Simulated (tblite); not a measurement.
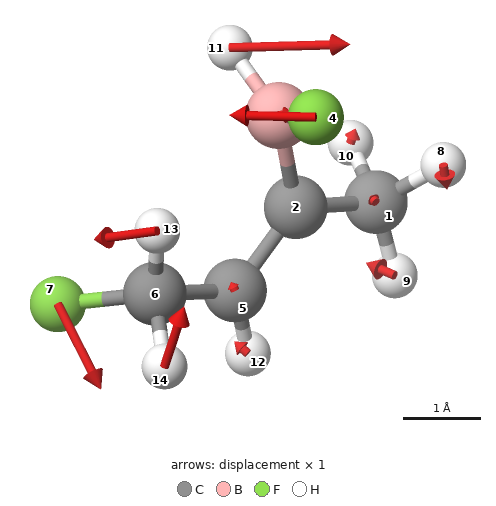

This is a relaxation of C$_{4}$H$_{7}$BF$_{2}$. The starting structure is drawn; red arrows show the displacements, at their true length. The two geometries are superimposed by the best rigid fit.

A ball-and-stick model, seen from a free direction.

Method: GFN2-xTB geometry optimisation, gas phase (tblite). 

### What did the optimiser do to the structure, and how much energy did it gain?

After 135 geometry steps the energy has fallen by 72.3 kJ/mol. The atom that moves furthest after the best rigid fit is an H atom (1.67 Å). Largest moves by element: H 1.67 Å, F 1.30 Å, B 0.22 Å, C 0.14 Å. Among the contacts that change: B–F 1.435 → 1.322 Å, C–H 1.137 → 1.089 Å, C–C 1.470 → 1.506 Å, C–F 1.401 → 1.375 Å. Among the angles between lasting bonds that change: C–B–H 113.6° → 124.0°, C–C–H 122.4° → 113.4°, F–B–H 124.5° → 116.0°. Among other motions, groups turn about B–C by about 80°, C–C by about 65°. The run took 1.9 s on 1 thread of Intel(R) Xeon(R) Processor @ 2.70GHz (shared host).
